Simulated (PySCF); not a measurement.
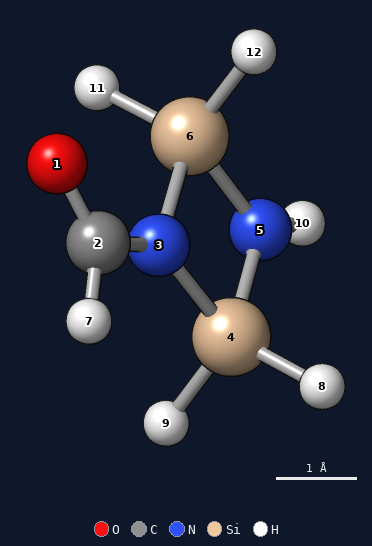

**Figure 1.** The structure (ball-and-stick view, seen at a tilt; atoms are numbered from 1 in the order of the input). Bond lengths as drawn: C–H 1.12 Å, C–N 1.36 Å, C–O 1.21 Å, H–N 1.01 Å, H–Si 1.49 Å and N–Si 1.74 to 1.78 Å.

**Excited-state calculation, with input and output: CH₆N₂OSi₂**

System: CH₆N₂OSi₂, SMILES O=CN1[SiH2]N[SiH2]1.
Method: TDDFT HF/def2-SVPD, vertical, gas phase, core orbitals frozen in the response (PySCF 2.14.0).

The geometry comes from this level: PBE0-D3(BJ)/def2-SVP.

Input
```
{"job": {"kind": "uv", "xc": "HF", "basis": "def2-SVPD", "ip": true}, "charge": 0, "multiplicity": 1}
O      2.590789     0.034676     1.111441
C      1.734760    -0.719423     0.711011
N      0.537450    -0.307062     0.212455
Si    -0.953542    -0.993731    -0.458119
N     -1.485711     0.655080    -0.606906
Si    -0.028984     1.375821     0.048213
H      1.870162    -1.828172     0.722101
H     -0.758532    -1.749411    -1.731492
H     -1.714382    -1.863336     0.487954
H     -2.348613     1.059612    -0.939577
H     -0.192696     2.105777     1.336472
H      0.768187     2.205690    -0.897760
```

The first line tells a small driver script what to run in PySCF; the rest is the geometry in Å.

Run on 1 CPU thread, shared host.

Run as:
```bash
OMP_NUM_THREADS=1 python <driver script> task.json out
```

Log
```
final grid: 100488 points
cycle   1  E = -802.5909301386  dE =  1.024e+00  |g| = 7.734e-01  |ddm| = 4.206e+00
cycle   2  E = -802.6845132878  dE = -9.358e-02  |g| = 5.725e-01  |ddm| = 1.609e+00
cycle   3  E = -802.7457770601  dE = -6.126e-02  |g| = 8.316e-02  |ddm| = 6.856e-01
cycle   4  E = -802.7483116413  dE = -2.535e-03  |g| = 3.025e-02  |ddm| = 2.055e-01
cycle   5  E = -802.7486126565  dE = -3.010e-04  |g| = 8.811e-03  |ddm| = 6.434e-02
cycle   6  E = -802.7486681383  dE = -5.548e-05  |g| = 4.378e-03  |ddm| = 2.758e-02
cycle   7  E = -802.7486840635  dE = -1.593e-05  |g| = 1.434e-03  |ddm| = 1.568e-02
cycle   8  E = -802.7486856614  dE = -1.598e-06  |g| = 3.477e-04  |ddm| = 4.883e-03
cycle   9  E = -802.7486857333  dE = -7.188e-08  |g| = 9.478e-05  |ddm| = 9.584e-04
cycle  10  E = -802.7486857387  dE = -5.418e-09  |g| = 3.091e-05  |ddm| = 2.676e-04
cycle  11  E = -802.7486857393  dE = -5.466e-10  |g| = 7.616e-06  |ddm| = 9.385e-05
converged SCF energy = -802.7486857393

Static polarisability (au): isotropic 70.944, principal 58.528 73.133 81.172

Singlet excitations
state   eV       nm        f      main configurations
  1   6.1860    200.4   0.00091   H-2->L+6 0.78, H-2->L+15 0.10
  2   7.2774    170.4   0.01065   H-1->L 0.57, H->L 0.23
  3   7.8740    157.5   0.00617   H->L 0.34, H-1->L 0.22, H->L+1 0.18
  4   8.1223    152.6   0.30763   H->L+6 0.56, H-1->L+6 0.23
  5   8.4708    146.4   0.01854   H-1->L+1 0.33, H-1->L+2 0.12
  6   8.5530    145.0   0.01027   H-1->L+3 0.20, H->L+3 0.19, H-4->L 0.13
  7   8.8329    140.4   0.05404   H->L+3 0.29, H->L+1 0.20, H->L 0.09
  8   9.1472    135.5   0.01139   H-1->L+3 0.18, H-1->L+2 0.17, H->L+1 0.16
  9   9.1971    134.8   0.00099   H-1->L+3 0.30, H-1->L+2 0.18, H->L+3 0.09
 10   9.3514    132.6   0.00973   H-3->L 0.47, H-2->L 0.10, H-2->L+1 0.10

Triplet excitations (Tamm-Dancoff, eV): 5.6574 5.6889 6.7548 7.4660
Vertical ionisation energy (delta-SCF) = 8.5773 eV
```

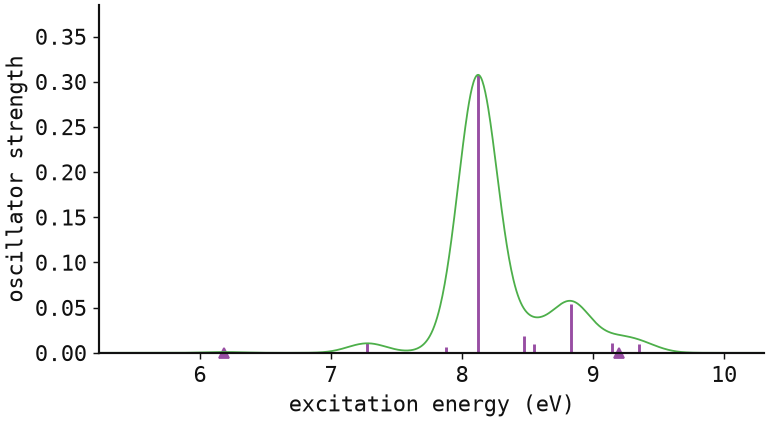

**Figure 2.** Computed excitations as sticks (degenerate states added up, dark ones marked on the axis), with a Gaussian envelope of 0.35 eV full width at half maximum, scaled to the tallest. Of the 10 states the lowest lies at 6.19 eV (f = 0.001); the strongest line is at 8.12 eV, or 153 nm (f = 0.308).

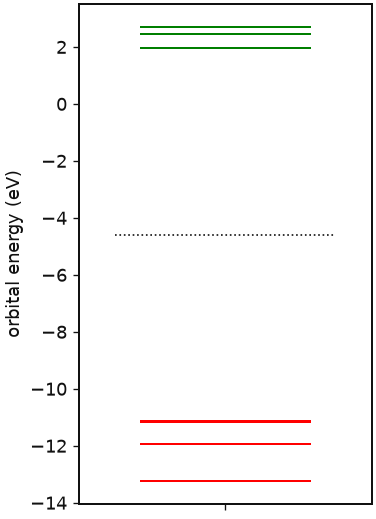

**Figure 3.** Orbital energies near the frontier; the dotted line parts filled from empty levels, and levels within 0.02 eV of each other stand side by side. Highest filled −11.12 eV, lowest empty 1.94 eV, 13.06 eV apart.

Key numbers

| quantity | value |
| --- | --- |
| outcome | converged |
| total energy | −802.748686 hartree |
| HOMO | −11.12 eV |
| LUMO | 1.94 eV |
| dipole moment | 4.49 D |
| mean polarisability | 70.94 a.u. |
| vertical ionisation energy | 8.58 eV |
| lowest singlet excitation | 6.19 eV |
| wall time | 33 s |
| peak memory | 0.71 GiB |

Hardware used: one thread of Intel Xeon Platinum 8488C. The machine was shared with other jobs.
